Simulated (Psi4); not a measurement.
**Single-point calculation of PF₃**

- system: PF₃, SMILES FP(F)F
- method: HF/def2-TZVP, RHF (Psi4 1.11)

The geometry comes from this level: PBE0-D4/def2-TZVP.

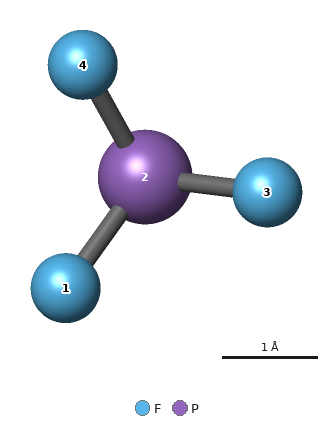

The structure (ball-and-stick view, seen on its broad side; atoms are numbered from 1 in the order of the input).

## The input (f3p.py)
```python
import psi4

psi4.set_memory(1600000000)
psi4.set_num_threads(1)
psi4.set_output_file('psi4.out', False)

mol = psi4.geometry("""
F      0.834400    -0.663200     0.874500
P     -0.297500     0.314600     0.392300
F     -1.061900    -0.696500    -0.536900
F      0.525000     1.045200    -0.730000
symmetry c1
""")

psi4.set_options(dict(basis='def2-TZVP', reference='rhf', scf_type='df', soscf=True))

e = psi4.energy('scf', molecule=mol)
print(f'scf energy: {e:.10f} Eh')
```

Hardware: 1 thread of AMD EPYC (Zen 3), 24 GiB of memory available, shared host.

Command:
```bash
python f3p.py
```

## Output
```
Psi4 1.11 release

   => Loading Basis Set <=

    Name: DEF2-TZVP
    Role: ORBITAL
    Keyword: BASIS

         ---------------------------------------------------------
                                   SCF
                              RHF Reference
                        1 Threads,   1525 MiB Core
         ---------------------------------------------------------

  ==> Geometry <==

    Molecular point group: c1
    Full point group: C1

    Geometry (in Angstrom), charge = 0, multiplicity = 1:

       Center              X                  Y                   Z               Mass
    ------------   -----------------  -----------------  -----------------  -----------------
         F            0.874899157753    -0.706048605211     0.821117161124    18.998403162730
         P           -0.257000842247     0.271751394789     0.338917161124    30.973761998420
         F           -1.021400842247    -0.739348605211    -0.590282838876    18.998403162730
         F            0.565499157753     1.002351394789    -0.783382838876    18.998403162730

  Running in c1 symmetry.

  Rotational constants: A =      0.25828  B =      0.25827  C =      0.15876 [cm^-1]
  Rotational constants: A =   7743.11269  B =   7742.64727  C =   4759.56530 [MHz]
  Nuclear repulsion =  190.762092500676346

  Charge       = 0
  Multiplicity = 1
  Electrons    = 42
  Nalpha       = 21
  Nbeta        = 21

  ==> Algorithm <==

  SCF Algorithm Type is DF.
  DIIS enabled.
  MOM disabled.
  Fractional occupation disabled.
  Guess Type is SAD.
  Energy threshold   = 1.00e-06
  Density threshold  = 1.00e-06
  Integral threshold = 1.00e-12

  ==> Primary Basis <==

  Basis Set: DEF2-TZVP
    Blend: DEF2-TZVP
    Number of shells: 46
    Number of basis functions: 130
    Number of Cartesian functions: 150
    Spherical Harmonics?: true
    Max angular momentum: 3

   => Loading Basis Set <=

    Name: (DEF2-TZVP AUX)
    Role: JKFIT
    Keyword: DF_BASIS_SCF

  ==> Integral Setup <==

  DFHelper Memory: AOs need 0.049 GiB; user supplied 1.118 GiB.
  SCF_SUBTYPE=INCORE selected. In-core MEM_DF algorithm will be used.
  Using in-core AOs.

  ==> MemDFJK: Density-Fitted J/K Matrices <==

    J tasked:                   Yes
    K tasked:                   Yes
    wK tasked:                   No
    Memory [MiB]:              1144
    Algorithm:                 Core
    Schwarz Cutoff:           1E-12
    Mask sparsity (%):       2.1302
    Fitting Condition:        1E-10

   => Auxiliary Basis Set <=

  Basis Set: (DEF2-TZVP AUX)
    Blend: DEF2-UNIVERSAL-JKFIT
    Number of shells: 113
    Number of basis functions: 359
    Number of Cartesian functions: 434
    Spherical Harmonics?: true
    Max angular momentum: 4

  Minimum eigenvalue in the overlap matrix is 4.5106691256E-03.
  Reciprocal condition number of the overlap matrix is 9.5889956927E-04.
    Using symmetric orthogonalization.

  ==> Pre-Iterations <==

  SCF Guess: Superposition of Atomic Densities via on-the-fly atomic UHF (no occupation information).

   -------------------------
    Irrep   Nso     Nmo
   -------------------------
     A        130     130
   -------------------------
    Total     130     130
   -------------------------

  ==> Iterations <==

                           Total Energy        Delta E     RMS |[F,P]|

   @DF-RHF iter SAD:  -638.64845187402273   -6.38648e+02   0.00000e+00
   @DF-RHF iter   1:  -639.24226672057910   -5.93815e-01   3.68075e-03 DIIS/ADIIS
   @DF-RHF iter   2:  -639.29552238699057   -5.32557e-02   2.19315e-03 DIIS/ADIIS
   @DF-RHF iter   3:  -639.31716272250219   -2.16403e-02   2.52640e-04 SOSCF, nmicro=5
   @DF-RHF iter   4:  -639.31769315795236   -5.30435e-04   2.19688e-06 SOSCF, nmicro=5
   @DF-RHF iter   5:  -639.31769319539694   -3.74446e-08   1.41006e-08 SOSCF, nmicro=conv
  Energy and wave function converged.

  ==> Post-Iterations <==

    Orbital Energies [Eh]
    ---------------------

    Doubly Occupied:

       1A    -80.121609     2A    -26.341145     3A    -26.341136
       4A    -26.341113     5A     -7.646160     6A     -5.539727
       7A     -5.539726     8A     -5.537231     9A     -1.690831
      10A     -1.637287    11A     -1.637263    12A     -0.919484
      13A     -0.792110    14A     -0.792104    15A     -0.767540
      16A     -0.725517    17A     -0.725516    18A     -0.680824
      19A     -0.680813    20A     -0.667084    21A     -0.464204

    Virtual:

      22A      0.125277    23A      0.125280    24A      0.230758
      25A      0.347605    26A      0.362641    27A      0.362644
      28A      0.448326    29A      0.551517    30A      0.558417
      31A      0.558427    32A      0.587664    33A      0.587665
      34A      0.703506    35A      0.703510    36A      0.711203
      37A      0.782412    38A      0.835908    39A      0.837060
      40A      0.837063    41A      0.933232    42A      0.933240
      43A      1.093498    44A      1.093507    45A      1.162582
      46A      1.395854    47A      1.399138    48A      1.399153
      49A      1.457029    50A      1.457030    51A      1.537007
      52A      1.543037    53A      1.634856    54A      1.634873
      55A      1.737311    56A      1.759658    57A      1.759660
      58A      1.964573    59A      2.181914    60A      2.181917
      61A      2.235328    62A      2.235338    63A      2.282216
      64A      2.415232    65A      2.415243    66A      2.508129
      67A      2.782498    68A      2.784805    69A      2.784816
      70A      2.788794    71A      2.899747    72A      2.899750
      73A      2.901499    74A      2.994052    75A      2.994058
      76A      3.675522    77A      3.722643    78A      3.722647
      79A      3.729706    80A      3.806196    81A      3.806226
      82A      4.060763    83A      4.140875    84A      4.140880
      85A      4.437455    86A      4.514392    87A      4.514417
      88A      7.154850    89A      7.154869    90A      7.187220
      91A      7.303758    92A      7.318858    93A      7.318878
      94A      7.337312    95A      7.337317    96A      7.346871
      97A      7.347713    98A      7.347725    99A      7.349907
     100A      7.349919   101A      7.351738   102A      7.426289
     103A      7.441977   104A      7.454720   105A      7.456744
     106A      7.456749   107A      7.481965   108A      7.481976
     109A      8.165832   110A      8.443305   111A      8.443372
     112A      8.831003   113A      8.831016   114A      8.873290
     115A      8.922674   116A      8.922684   117A      8.929666
     118A      9.093948   119A      9.099664   120A      9.099667
     121A      9.257261   122A      9.267473   123A      9.337504
     124A      9.337527   125A      9.485348   126A      9.485368
     127A     15.670301   128A     58.557894   129A     58.557909
     130A     58.714023

    Final Occupation by Irrep:
              A
    DOCC [    21 ]
    NA   [    21 ]
    NB   [    21 ]

  @DF-RHF Final Energy:  -639.31769319539694

   => Energetics <=

    Nuclear Repulsion Energy =            190.7620925006763457
    One-Electron Energy =               -1268.9827289578763612
    Two-Electron Energy =                 438.9029432618031024
    Total Energy =                       -639.3176931953969415

Computation Completed

Properties will be evaluated at   0.000000,   0.000000,   0.000000 [a0]

Properties computed using the SCF density matrix

 Multipole Moments:

 ------------------------------------------------------------------------------------
     Multipole            Electronic (a.u.)      Nuclear  (a.u.)        Total (a.u.)
 ------------------------------------------------------------------------------------

 L = 1.  Multiply by 2.5417464519 to convert [e a0] to [Debye]
 Dipole X            :         -0.0918651           -0.1588038           -0.2506690
 Dipole Y            :          0.0973110            0.1679184            0.2652294
 Dipole Z            :          0.1213677            0.2094209            0.3307886
 Magnitude           :                                                    0.4925471

 ------------------------------------------------------------------------------------

	total time  =          3 seconds =       0.05 minutes
```

## Standard output
```
scf energy: -639.3176931954 Eh
```

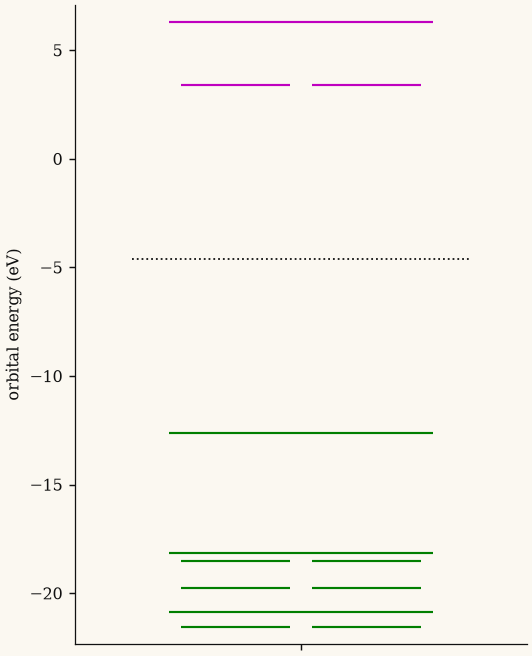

Orbital energies near the frontier; the dotted line parts filled from empty levels, and levels within 0.02 eV of each other stand side by side. Highest filled −12.63 eV, lowest empty 3.41 eV, 16.04 eV apart.

## Key numbers

- outcome: converged
- total energy: −639.317693 hartree
- basis functions: 130
- HOMO: −12.63 eV
- LUMO: 3.41 eV
- dipole moment: 1.25 D
- wall time: 3.3 s
- peak memory: 0.25 GiB
